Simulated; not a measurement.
**Ge2S3: one candidate structure**

Aim: relax Ge2S3 from this start, A-type sesquioxide type (P-3m1, No. 164), and see where it ends.

Method: DFT r2SCAN, scalar-relativistic, plane waves, PAW.

### 1 The structure to begin with

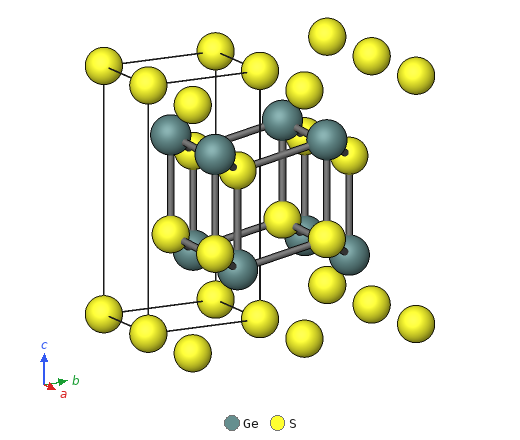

The starting structure, seen slightly off an axis (germanium teal, sulfur yellow). 2×2×1 cells are drawn. Atoms on the faces are drawn again on the opposite ones.

As a file:

```
Ge S
1.0
     4.15178    0.00000    0.00000
    -2.07589    3.59555    0.00000
     0.00000    0.00000    6.45950
Ge S
2 3
Cartesian
  0.0000 2.3970 1.5826
  2.0759 1.1985 4.8769
  0.0000 0.0000 0.0000
  0.0000 2.3970 4.1664
  2.0759 1.1985 2.2931
```

### 2 A first look at the start

File input.yaml:

```yaml
crystal:
  lattice:
    - [4.1517835693, 0.0, 0.0]
    - [-2.0758917846, 3.595550042, 0.0]
    - [0.0, 0.0, 6.4595008324]
  atoms:
    - { symbol: Ge, position: [0.3333333333, 0.6666666667, 0.245] }
    - { symbol: Ge, position: [0.6666666667, 0.3333333333, 0.755] }
    - { symbol: S, position: [0.0, 0.0, 0.0] }
    - { symbol: S, position: [0.3333333333, 0.6666666667, 0.645] }
    - { symbol: S, position: [0.6666666667, 0.3333333333, 0.355] }
basis:
  ecutwfc: 500
kpoints:
  mp_grid: { grid: [6, 6, 4] }
hamiltonian:
  xc: r2scan
scf:
  occupations: { method: gaussian, width: 0.1 }
  lower_state_search: "off"
output:
  forces: true
  stress: true
  eigenvalues: true
```

Started as:

```
$ dft run input.yaml --threads 1 --pin off --max-ram 2560MiB --backend cpu --events-out ev --progress --plain --runs-dir out
```

Standard output, cut to the lines that bear on the results:

```text
[...]
SCF converged after 7 iterations
Free energy (F): -11322.270001 eV
[...]
E sigma→0 (E₀):  -11322.266190 eV
Entropy (-TS):   -0.007622 eV (-1.524 meV/atom)
Fermi energy:    7.706930 eV
[...]
--- Forces (eV/Å), atoms counted from 1 ---
  atom   1  Ge    -0.00000000     0.00000000    -0.61989354
  atom   2  Ge     0.00000000    -0.00000000     0.61989354
  atom   3  S      0.00000000    -0.00000000    -0.00000000
  atom   4  S     -0.00000000     0.00000000     0.33005021
  atom   5  S      0.00000000    -0.00000000    -0.33005021
[...]
--- Stress (GPa, compression-positive) ---
       -2.122262       0.000000      -0.000000
        0.000000      -2.122262       0.000000
       -0.000000       0.000000       4.473434
  P = ⅓ Tr σ = 0.0763 GPa (0.763 kbar)
--- Band table (eV; the first three rows and the last of 24) ---
  k-point 0: bands = ["-17.7382", "-17.7382", "-17.7379", "-17.7371", "-17.7371", "-17.7341", "-17.7224", "-17.7224", "-17.7192", "-17.7192", "-8.0200", "-5.5262", "-4.7397", "0.5548", "3.2387", "3.5626", "3.5626", "4.4973", "5.2827", "5.2827", "5.8644", "5.8644", "6.4858", "8.3003", [...]
[...]
```

Run time: 17 s. Hardware: 1 thread of AMD EPYC 7R43 (Zen 3), shared host; peak memory 0.63 GiB.

Read-out: pressure 0.1 GPa, largest force 0.62 eV/Å, gap on this mesh none (metal). Stress or forces are large, so a loose relaxation on a coarse mesh comes first.

(Part 1 of 3 ends here.)
